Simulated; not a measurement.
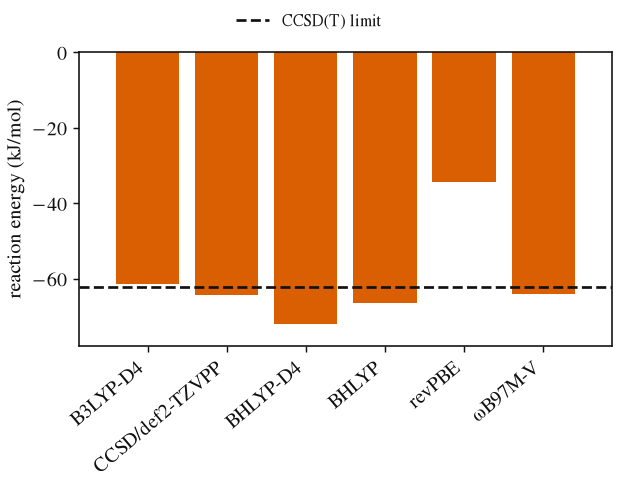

Electronic reaction energy of B₂SiH₆ (B[SiH2]B) + SiNH₅ (N[SiH3]) → BSi₂NH₈ (B[SiH2]N[SiH3]) + BH₃ (B) (SMILES in brackets) at several levels (functionals in def2-TZVPP unless a basis is named), isolated molecules at PBE0-D4 triple-zeta geometries, minima by their frequencies, no zero-point or thermal terms. The line is frozen-core CCSD(T) at the basis limit (MP2 extrapolated from triple and quadruple zeta, plus CCSD(T) less MP2 in a smaller set). No dispersion term is added to BHLYP and revPBE. The distance of CCSD/def2-TZVPP to the limit includes basis error.

**What range do the values span, the line included?**

From −72.0 kJ/mol (BHLYP-D4) to −34.4 kJ/mol (revPBE).

**Which level comes closest to the line (CCSD(T) limit), and which misses most?**

Closest B3LYP-D4 (−61.4 kJ/mol), against −62.2 kJ/mol; farthest revPBE (−34.4 kJ/mol).

Caveats: one conformer of each flexible molecule.
